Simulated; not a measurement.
**C2H6AlN: molecular dynamics (part 1 of 4)**

C2H6AlN, computed with RKS LDA/6-31G*.

It belongs to a series of runs on one base structure; here: dynamics from the highest image of the converged band. Figures and captions count atoms from 1; the log counts them from 0 in places.

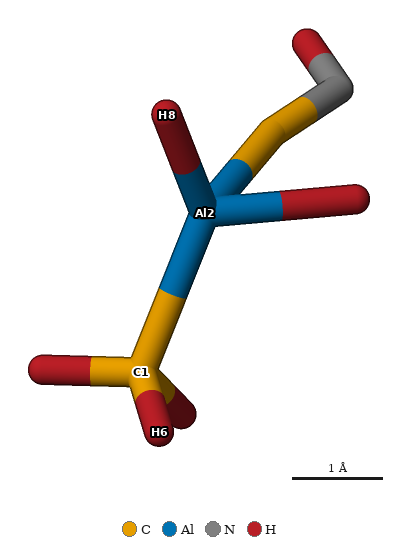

*The starting structure (stick view, seen at an oblique angle; atoms are numbered from 1 in the order of the input). Sticks mark near contacts.*

Bond lengths as drawn: Al–C 1.94 to 1.95 Å, Al–H 1.60 to 1.71 Å, C–H 1.10 to 1.11 Å, C–N 1.21 Å and H–N 1.03 Å.

The input:
```yaml
crystal:
  periodic: [false, false, false]
  atoms:
    - { symbol: C, position_ang: [-1.440997, 1.003456, -0.323484] }
    - { symbol: Al, position_ang: [0.362847, 0.677216, 0.339282] }
    - { symbol: C, position_ang: [1.088486, -1.083814, -0.023032] }
    - { symbol: "N", position_ang: [1.479924, -2.230836, 0.050093] }
    - { symbol: H, position_ang: [-1.417483, 1.537875, -1.290527] }
    - { symbol: H, position_ang: [-2.011643, 1.629255, 0.386235] }
    - { symbol: H, position_ang: [-2.000138, 0.062212, -0.466891] }
    - { symbol: H, position_ang: [1.568905, 1.700766, 0.576984] }
    - { symbol: H, position_ang: [0.467155, -0.57575, 1.49912] }
    - { symbol: H, position_ang: [1.902943, -2.720381, -0.747769] }
basis:
  gaussian: { orbitals: "6-31G*" }
hamiltonian:
  xc: lda
md:
  timestep: 0.5
  n_steps: 200
  ensemble: nve
  temperature: 100.0
  initial_velocities: maxwell_boltzmann
  seed: 6586
```

Machine: 1 thread of Intel Xeon (Sapphire Rapids), 16 GiB of memory available, shared host.

Launched with:
```bash
dft run input.yaml --threads 1 --pin off --max-ram 2048MiB --backend cpu --events-out ev --progress --plain --runs-dir out
```

What the program printed:
```
Engine: dft, x86_64-unknown-linux-gnu
Functional definition: SPW92
  exchange = slater_x
  correlation = pw_c
982 factors; their error is unknown
mean field evaluation 1: about -10183.9659 eV, gradient 6.8e1 eV
mean field evaluation 2: about -10162.3035 eV, gradient 1.1e2 eV
mean field evaluation 4: about -10194.2784 eV, gradient 1.1e1 eV
mean field evaluation 8: about -10194.5572 eV, gradient 2.2e-1 eV
mean field evaluation 16: about -10194.5139 eV, gradient 1.7e-3 eV
mean field -10194.51385952 eV, -374.6414742478 hartree, gradient 2.7e-5 eV, S^2 0.000000; 0 other end points of the search recorded, 0 dependent functions left out
the calculation of the forces begins
reference -10194.51389973 eV, -374.6414757254 hartree; 19, 19 occupied and 57, 57 virtual orbitals, 982 factors
md step     0: t =     0.00 fs  T =   100.0 K  F+E_penalty+E_count = -10194.51385952 eV  E_kin = 0.103408 eV  conserved = -10194.41045152 eV  (28 SCF iters)
these checks for a lower state are left out or cut short: starts, cluster_reference, orbital_swaps, neighbouring_geometries, increment
982 factors; their error is unknown
mean field -10194.51192102 eV, -374.6414030093 hartree, gradient 6.1e-6 eV, S^2 0.000000; 0 other end points of the search recorded, 0 dependent functions left out
the calculation of the forces begins
reference -10194.51196124 eV, -374.6414044872 hartree; 19, 19 occupied and 57, 57 virtual orbitals, 982 factors
md step     1: t =     0.50 fs  T =    98.1 K  F+E_penalty+E_count = -10194.51192102 eV  E_kin = 0.101494 eV  conserved = -10194.41042747 eV  (33 SCF iters)
[... from here on the SCF iterations and repeated set-up lines of each step are left out, up to the last step ...]
md step     2: t =     1.00 fs  T =    93.2 K  F+E_penalty+E_count = -10194.50675565 eV  E_kin = 0.096385 eV  conserved = -10194.41037087 eV  (33 SCF iters)
md step     3: t =     1.50 fs  T =    86.0 K  F+E_penalty+E_count = -10194.49924205 eV  E_kin = 0.088946 eV  conserved = -10194.41029625 eV  (32 SCF iters)
md step     4: t =     2.00 fs  T =    77.7 K  F+E_penalty+E_count = -10194.49054826 eV  E_kin = 0.080327 eV  conserved = -10194.41022114 eV  (31 SCF iters)
md step     5: t =     2.50 fs  T =    69.3 K  F+E_penalty+E_count = -10194.48185557 eV  E_kin = 0.071695 eV  conserved = -10194.41016094 eV  (32 SCF iters)
md step     6: t =     3.00 fs  T =    61.9 K  F+E_penalty+E_count = -10194.47411574 eV  E_kin = 0.063991 eV  conserved = -10194.41012503 eV  (33 SCF iters)
md step     7: t =     3.50 fs  T =    55.9 K  F+E_penalty+E_count = -10194.46790333 eV  E_kin = 0.057789 eV  conserved = -10194.41011477 eV  (33 SCF iters)
md step     8: t =     4.00 fs  T =    51.5 K  F+E_penalty+E_count = -10194.46338971 eV  E_kin = 0.053265 eV  conserved = -10194.41012500 eV  (33 SCF iters)
md step     9: t =     4.50 fs  T =    48.6 K  F+E_penalty+E_count = -10194.46042233 eV  E_kin = 0.050275 eV  conserved = -10194.41014693 eV  (33 SCF iters)
md step    10: t =     5.00 fs  T =    46.9 K  F+E_penalty+E_count = -10194.45866712 eV  E_kin = 0.048497 eV  conserved = -10194.41017021 eV  (33 SCF iters)
md step    11: t =     5.50 fs  T =    46.0 K  F+E_penalty+E_count = -10194.45776743 eV  E_kin = 0.047580 eV  conserved = -10194.41018697 eV  (33 SCF iters)
md step    12: t =     6.00 fs  T =    45.7 K  F+E_penalty+E_count = -10194.45747034 eV  E_kin = 0.047278 eV  conserved = -10194.41019279 eV  (33 SCF iters)
md step    13: t =     6.50 fs  T =    45.9 K  F+E_penalty+E_count = -10194.45769106 eV  E_kin = 0.047502 eV  conserved = -10194.41018858 eV  (33 SCF iters)
md step    14: t =     7.00 fs  T =    46.7 K  F+E_penalty+E_count = -10194.45849563 eV  E_kin = 0.048315 eV  conserved = -10194.41018062 eV  (33 SCF iters)
md step    15: t =     7.50 fs  T =    48.2 K  F+E_penalty+E_count = -10194.46000555 eV  E_kin = 0.049828 eV  conserved = -10194.41017748 eV  (33 SCF iters)
md step    16: t =     8.00 fs  T =    50.4 K  F+E_penalty+E_count = -10194.46226080 eV  E_kin = 0.052074 eV  conserved = -10194.41018720 eV  (33 SCF iters)
md step    17: t =     8.50 fs  T =    53.1 K  F+E_penalty+E_count = -10194.46509614 eV  E_kin = 0.054883 eV  conserved = -10194.41021333 eV  (29 SCF iters)
md step    18: t =     9.00 fs  T =    55.9 K  F+E_penalty+E_count = -10194.46809311 eV  E_kin = 0.057841 eV  conserved = -10194.41025187 eV  (33 SCF iters)
md step    19: t =     9.50 fs  T =    58.4 K  F+E_penalty+E_count = -10194.47064449 eV  E_kin = 0.060352 eV  conserved = -10194.41029253 eV  (33 SCF iters)
md step    20: t =    10.00 fs  T =    59.8 K  F+E_penalty+E_count = -10194.47211469 eV  E_kin = 0.061792 eV  conserved = -10194.41032285 eV  (33 SCF iters)
md step    21: t =    10.50 fs  T =    59.7 K  F+E_penalty+E_count = -10194.47203267 eV  E_kin = 0.061699 eV  conserved = -10194.41033340 eV  (32 SCF iters)
md step    22: t =    11.00 fs  T =    57.9 K  F+E_penalty+E_count = -10194.47023784 eV  E_kin = 0.059916 eV  conserved = -10194.41032136 eV  (33 SCF iters)
md step    23: t =    11.50 fs  T =    54.8 K  F+E_penalty+E_count = -10194.46692485 eV  E_kin = 0.056634 eV  conserved = -10194.41029050 eV  (33 SCF iters)
md step    24: t =    12.00 fs  T =    50.6 K  F+E_penalty+E_count = -10194.46258547 eV  E_kin = 0.052337 eV  conserved = -10194.41024880 eV  (33 SCF iters)
md step    25: t =    12.50 fs  T =    46.1 K  F+E_penalty+E_count = -10194.45788771 eV  E_kin = 0.047683 eV  conserved = -10194.41020436 eV  (33 SCF iters)
md step    26: t =    13.00 fs  T =    42.0 K  F+E_penalty+E_count = -10194.45354717 eV  E_kin = 0.043384 eV  conserved = -10194.41016345 eV  (33 SCF iters)
md step    27: t =    13.50 fs  T =    38.8 K  F+E_penalty+E_count = -10194.45022419 eV  E_kin = 0.040094 eV  conserved = -10194.41013043 eV  (33 SCF iters)
md step    28: t =    14.00 fs  T =    37.1 K  F+E_penalty+E_count = -10194.44845122 eV  E_kin = 0.038343 eV  conserved = -10194.41010864 eV  (33 SCF iters)
md step    29: t =    14.50 fs  T =    37.2 K  F+E_penalty+E_count = -10194.44857797 eV  E_kin = 0.038477 eV  conserved = -10194.41010117 eV  (33 SCF iters)
md step    30: t =    15.00 fs  T =    39.3 K  F+E_penalty+E_count = -10194.45072521 eV  E_kin = 0.040615 eV  conserved = -10194.41010982 eV  (32 SCF iters)
md step    31: t =    15.50 fs  T =    43.2 K  F+E_penalty+E_count = -10194.45475660 eV  E_kin = 0.044622 eV  conserved = -10194.41013463 eV  (33 SCF iters)
md step    32: t =    16.00 fs  T =    48.5 K  F+E_penalty+E_count = -10194.46028462 eV  E_kin = 0.050113 eV  conserved = -10194.41017178 eV  (33 SCF iters)
md step    33: t =    16.50 fs  T =    54.7 K  F+E_penalty+E_count = -10194.46673071 eV  E_kin = 0.056516 eV  conserved = -10194.41021448 eV  (33 SCF iters)
md step    34: t =    17.00 fs  T =    61.1 K  F+E_penalty+E_count = -10194.47343461 eV  E_kin = 0.063181 eV  conserved = -10194.41025369 eV  (33 SCF iters)
md step    35: t =    17.50 fs  T =    67.2 K  F+E_penalty+E_count = -10194.47979160 eV  E_kin = 0.069510 eV  conserved = -10194.41028162 eV  (29 SCF iters)
md step    36: t =    18.00 fs  T =    72.6 K  F+E_penalty+E_count = -10194.48537283 eV  E_kin = 0.075079 eV  conserved = -10194.41029390 eV  (33 SCF iters)
md step    37: t =    18.50 fs  T =    77.1 K  F+E_penalty+E_count = -10194.48998985 eV  E_kin = 0.079698 eV  conserved = -10194.41029163 eV  (32 SCF iters)
md step    38: t =    19.00 fs  T =    80.7 K  F+E_penalty+E_count = -10194.49367917 eV  E_kin = 0.083399 eV  conserved = -10194.41028012 eV  (33 SCF iters)
md step    39: t =    19.50 fs  T =    83.5 K  F+E_penalty+E_count = -10194.49661884 eV  E_kin = 0.086352 eV  conserved = -10194.41026682 eV  (32 SCF iters)
md step    40: t =    20.00 fs  T =    85.8 K  F+E_penalty+E_count = -10194.49901269 eV  E_kin = 0.088754 eV  conserved = -10194.41025828 eV  (30 SCF iters)
md step    41: t =    20.50 fs  T =    87.7 K  F+E_penalty+E_count = -10194.50098967 eV  E_kin = 0.090732 eV  conserved = -10194.41025750 eV  (32 SCF iters)
md step    42: t =    21.00 fs  T =    89.3 K  F+E_penalty+E_count = -10194.50255655 eV  E_kin = 0.092293 eV  conserved = -10194.41026330 eV  (31 SCF iters)
md step    43: t =    21.50 fs  T =    90.3 K  F+E_penalty+E_count = -10194.50361754 eV  E_kin = 0.093347 eV  conserved = -10194.41027078 eV  (31 SCF iters)
md step    44: t =    22.00 fs  T =    90.7 K  F+E_penalty+E_count = -10194.50405039 eV  E_kin = 0.093777 eV  conserved = -10194.41027366 eV  (31 SCF iters)
md step    45: t =    22.50 fs  T =    90.5 K  F+E_penalty+E_count = -10194.50380680 eV  E_kin = 0.093540 eV  conserved = -10194.41026644 eV  (31 SCF iters)
md step    46: t =    23.00 fs  T =    89.7 K  F+E_penalty+E_count = -10194.50299811 eV  E_kin = 0.092751 eV  conserved = -10194.41024711 eV  (31 SCF iters)
md step    47: t =    23.50 fs  T =    88.7 K  F+E_penalty+E_count = -10194.50192849 eV  E_kin = 0.091711 eV  conserved = -10194.41021795 eV  (31 SCF iters)
md step    48: t =    24.00 fs  T =    87.9 K  F+E_penalty+E_count = -10194.50105879 eV  E_kin = 0.090873 eV  conserved = -10194.41018539 eV  (32 SCF iters)
md step    49: t =    24.50 fs  T =    87.8 K  F+E_penalty+E_count = -10194.50090609 eV  E_kin = 0.090749 eV  conserved = -10194.41015755 eV  (32 SCF iters)
md step    50: t =    25.00 fs  T =    88.7 K  F+E_penalty+E_count = -10194.50191077 eV  E_kin = 0.091768 eV  conserved = -10194.41014247 eV  (32 SCF iters)
md step    51: t =    25.50 fs  T =    91.1 K  F+E_penalty+E_count = -10194.50430975 eV  E_kin = 0.094165 eV  conserved = -10194.41014499 eV  (31 SCF iters)
md step    52: t =    26.00 fs  T =    94.7 K  F+E_penalty+E_count = -10194.50805958 eV  E_kin = 0.097894 eV  conserved = -10194.41016520 eV  (32 SCF iters)
md step    53: t =    26.50 fs  T =    99.3 K  F+E_penalty+E_count = -10194.51283694 eV  E_kin = 0.102639 eV  conserved = -10194.41019771 eV  (32 SCF iters)
md step    54: t =    27.00 fs  T =   104.3 K  F+E_penalty+E_count = -10194.51812564 eV  E_kin = 0.107893 eV  conserved = -10194.41023249 eV  (29 SCF iters)
md step    55: t =    27.50 fs  T =   109.4 K  F+E_penalty+E_count = -10194.52337397 eV  E_kin = 0.113116 eV  conserved = -10194.41025802 eV  (32 SCF iters)
md step    56: t =    28.00 fs  T =   114.0 K  F+E_penalty+E_count = -10194.52817803 eV  E_kin = 0.117913 eV  conserved = -10194.41026466 eV  (32 SCF iters)
md step    57: t =    28.50 fs  T =   118.2 K  F+E_penalty+E_count = -10194.53243144 eV  E_kin = 0.122183 eV  conserved = -10194.41024871 eV  (32 SCF iters)
md step    58: t =    29.00 fs  T =   122.0 K  F+E_penalty+E_count = -10194.53637852 eV  E_kin = 0.126163 eV  conserved = -10194.41021555 eV  (32 SCF iters)
md step    59: t =    29.50 fs  T =   126.1 K  F+E_penalty+E_count = -10194.54053149 eV  E_kin = 0.130353 eV  conserved = -10194.41017827 eV  (32 SCF iters)
md step    60: t =    30.00 fs  T =   130.9 K  F+E_penalty+E_count = -10194.54546733 eV  E_kin = 0.135314 eV  conserved = -10194.41015323 eV  (31 SCF iters)
md step    61: t =    30.50 fs  T =   136.8 K  F+E_penalty+E_count = -10194.55157459 eV  E_kin = 0.141422 eV  conserved = -10194.41015295 eV  (31 SCF iters)
md step    62: t =    31.00 fs  T =   143.8 K  F+E_penalty+E_count = -10194.55885852 eV  E_kin = 0.148678 eV  conserved = -10194.41018073 eV  (31 SCF iters)
md step    63: t =    31.50 fs  T =   151.5 K  F+E_penalty+E_count = -10194.56689414 eV  E_kin = 0.156666 eV  conserved = -10194.41022797 eV  (31 SCF iters)
md step    64: t =    32.00 fs  T =   159.3 K  F+E_penalty+E_count = -10194.57495839 eV  E_kin = 0.164680 eV  conserved = -10194.41027799 eV  (30 SCF iters)
md step    65: t =    32.50 fs  T =   166.3 K  F+E_penalty+E_count = -10194.58228729 eV  E_kin = 0.171974 eV  conserved = -10194.41031305 eV  (31 SCF iters)
md step    66: t =    33.00 fs  T =   172.2 K  F+E_penalty+E_count = -10194.58835235 eV  E_kin = 0.178032 eV  conserved = -10194.41032062 eV  (31 SCF iters)
md step    67: t =    33.50 fs  T =   176.7 K  F+E_penalty+E_count = -10194.59305143 eV  E_kin = 0.182753 eV  conserved = -10194.41029814 eV  (31 SCF iters)
md step    68: t =    34.00 fs  T =   180.4 K  F+E_penalty+E_count = -10194.59674980 eV  E_kin = 0.186497 eV  conserved = -10194.41025265 eV  (31 SCF iters)
md step    69: t =    34.50 fs  T =   183.7 K  F+E_penalty+E_count = -10194.60017135 eV  E_kin = 0.189974 eV  conserved = -10194.41019775 eV  (31 SCF iters)
md step    70: t =    35.00 fs  T =   187.6 K  F+E_penalty+E_count = -10194.60418702 eV  E_kin = 0.194039 eV  conserved = -10194.41014843 eV  (31 SCF iters)
md step    71: t =    35.50 fs  T =   192.9 K  F+E_penalty+E_count = -10194.60957469 eV  E_kin = 0.199457 eV  conserved = -10194.41011739 eV  (31 SCF iters)
md step    72: t =    36.00 fs  T =   199.9 K  F+E_penalty+E_count = -10194.61681862 eV  E_kin = 0.206707 eV  conserved = -10194.41011155 eV  (31 SCF iters)
md step    73: t =    36.50 fs  T =   208.8 K  F+E_penalty+E_count = -10194.62600129 eV  E_kin = 0.215871 eV  conserved = -10194.41013041 eV  (28 SCF iters)
md step    74: t =    37.00 fs  T =   219.2 K  F+E_penalty+E_count = -10194.63681032 eV  E_kin = 0.226643 eV  conserved = -10194.41016691 eV  (31 SCF iters)
md step    75: t =    37.50 fs  T =   230.6 K  F+E_penalty+E_count = -10194.64864889 eV  E_kin = 0.238439 eV  conserved = -10194.41021016 eV  (31 SCF iters)
md step    76: t =    38.00 fs  T =   242.3 K  F+E_penalty+E_count = -10194.66080857 eV  E_kin = 0.250560 eV  conserved = -10194.41024897 eV  (30 SCF iters)
md step    77: t =    38.50 fs  T =   253.7 K  F+E_penalty+E_count = -10194.67264694 eV  E_kin = 0.262371 eV  conserved = -10194.41027566 eV  (31 SCF iters)
md step    78: t =    39.00 fs  T =   264.4 K  F+E_penalty+E_count = -10194.68371370 eV  E_kin = 0.273426 eV  conserved = -10194.41028802 eV  (30 SCF iters)
md step    79: t =    39.50 fs  T =   274.2 K  F+E_penalty+E_count = -10194.69379300 eV  E_kin = 0.283504 eV  conserved = -10194.41028865 eV  (31 SCF iters)
md step    80: t =    40.00 fs  T =   282.9 K  F+E_penalty+E_count = -10194.70286691 eV  E_kin = 0.292583 eV  conserved = -10194.41028354 eV  (31 SCF iters)
md step    81: t =    40.50 fs  T =   290.8 K  F+E_penalty+E_count = -10194.71102975 eV  E_kin = 0.300752 eV  conserved = -10194.41027822 eV  (31 SCF iters)
md step    82: t =    41.00 fs  T =   298.0 K  F+E_penalty+E_count = -10194.71840022 eV  E_kin = 0.308123 eV  conserved = -10194.41027688 eV  (31 SCF iters)
md step    83: t =    41.50 fs  T =   304.4 K  F+E_penalty+E_count = -10194.72505891 eV  E_kin = 0.314778 eV  conserved = -10194.41028065 eV  (30 SCF iters)
md step    84: t =    42.00 fs  T =   310.2 K  F+E_penalty+E_count = -10194.73102715 eV  E_kin = 0.320739 eV  conserved = -10194.41028786 eV  (31 SCF iters)
md step    85: t =    42.50 fs  T =   315.2 K  F+E_penalty+E_count = -10194.73628211 eV  E_kin = 0.325986 eV  conserved = -10194.41029582 eV  (31 SCF iters)
md step    86: t =    43.00 fs  T =   319.6 K  F+E_penalty+E_count = -10194.74079117 eV  E_kin = 0.330490 eV  conserved = -10194.41030130 eV  (30 SCF iters)
md step    87: t =    43.50 fs  T =   323.2 K  F+E_penalty+E_count = -10194.74455051 eV  E_kin = 0.334248 eV  conserved = -10194.41030254 eV  (30 SCF iters)
md step    88: t =    44.00 fs  T =   326.2 K  F+E_penalty+E_count = -10194.74760921 eV  E_kin = 0.337311 eV  conserved = -10194.41029862 eV  (31 SCF iters)
md step    89: t =    44.50 fs  T =   328.6 K  F+E_penalty+E_count = -10194.75007596 eV  E_kin = 0.339786 eV  conserved = -10194.41029008 eV  (30 SCF iters)
md step    90: t =    45.00 fs  T =   330.6 K  F+E_penalty+E_count = -10194.75210865 eV  E_kin = 0.341831 eV  conserved = -10194.41027773 eV  (29 SCF iters)
md step    91: t =    45.50 fs  T =   332.3 K  F+E_penalty+E_count = -10194.75389985 eV  E_kin = 0.343637 eV  conserved = -10194.41026273 eV  (30 SCF iters)
md step    92: t =    46.00 fs  T =   334.0 K  F+E_penalty+E_count = -10194.75566391 eV  E_kin = 0.345418 eV  conserved = -10194.41024584 eV  (28 SCF iters)
md step    93: t =    46.50 fs  T =   335.9 K  F+E_penalty+E_count = -10194.75762708 eV  E_kin = 0.347398 eV  conserved = -10194.41022881 eV  (29 SCF iters)
md step    94: t =    47.00 fs  T =   338.3 K  F+E_penalty+E_count = -10194.76000495 eV  E_kin = 0.349790 eV  conserved = -10194.41021519 eV  (28 SCF iters)
md step    95: t =    47.50 fs  T =   341.1 K  F+E_penalty+E_count = -10194.76295232 eV  E_kin = 0.352742 eV  conserved = -10194.41021068 eV  (28 SCF iters)
md step    96: t =    48.00 fs  T =   344.5 K  F+E_penalty+E_count = -10194.76648262 eV  E_kin = 0.356261 eV  conserved = -10194.41022169 eV  (29 SCF iters)
md step    97: t =    48.50 fs  T =   348.3 K  F+E_penalty+E_count = -10194.77038069 eV  E_kin = 0.360129 eV  conserved = -10194.41025165 eV  (30 SCF iters)
md step    98: t =    49.00 fs  T =   351.9 K  F+E_penalty+E_count = -10194.77415947 eV  E_kin = 0.363862 eV  conserved = -10194.41029777 eV  (30 SCF iters)
md step    99: t =    49.50 fs  T =   354.7 K  F+E_penalty+E_count = -10194.77710950 eV  E_kin = 0.366759 eV  conserved = -10194.41035032 eV  (30 SCF iters)
md step   100: t =    50.00 fs  T =   355.9 K  F+E_penalty+E_count = -10194.77845401 eV  E_kin = 0.368059 eV  conserved = -10194.41039467 eV  (29 SCF iters)
md step   101: t =    50.50 fs  T =   355.1 K  F+E_penalty+E_count = -10194.77757031 eV  E_kin = 0.367153 eV  conserved = -10194.41041711 eV  (30 SCF iters)
md step   102: t =    51.00 fs  T =   351.8 K  F+E_penalty+E_count = -10194.77419185 eV  E_kin = 0.363782 eV  conserved = -10194.41041023 eV  (29 SCF iters)
md step   103: t =    51.50 fs  T =   346.3 K  F+E_penalty+E_count = -10194.76850731 eV  E_kin = 0.358131 eV  conserved = -10194.41037676 eV  (30 SCF iters)
md step   104: t =    52.00 fs  T =   339.2 K  F+E_penalty+E_count = -10194.76111040 eV  E_kin = 0.350783 eV  conserved = -10194.41032773 eV  (31 SCF iters)
md step   105: t =    52.50 fs  T =   331.3 K  F+E_penalty+E_count = -10194.75282102 eV  E_kin = 0.342543 eV  conserved = -10194.41027810 eV  (30 SCF iters)
md step   106: t =    53.00 fs  T =   323.2 K  F+E_penalty+E_count = -10194.74444640 eV  E_kin = 0.334205 eV  conserved = -10194.41024146 eV  (30 SCF iters)
```

Timing: the LDA/6-31G* dynamics run behind this (10 atoms in its input) needed 3.3 min of wall time on one thread of Intel Xeon Platinum 8488C (Sapphire Rapids). The machine was shared, so the time is rough. The program was a development build.
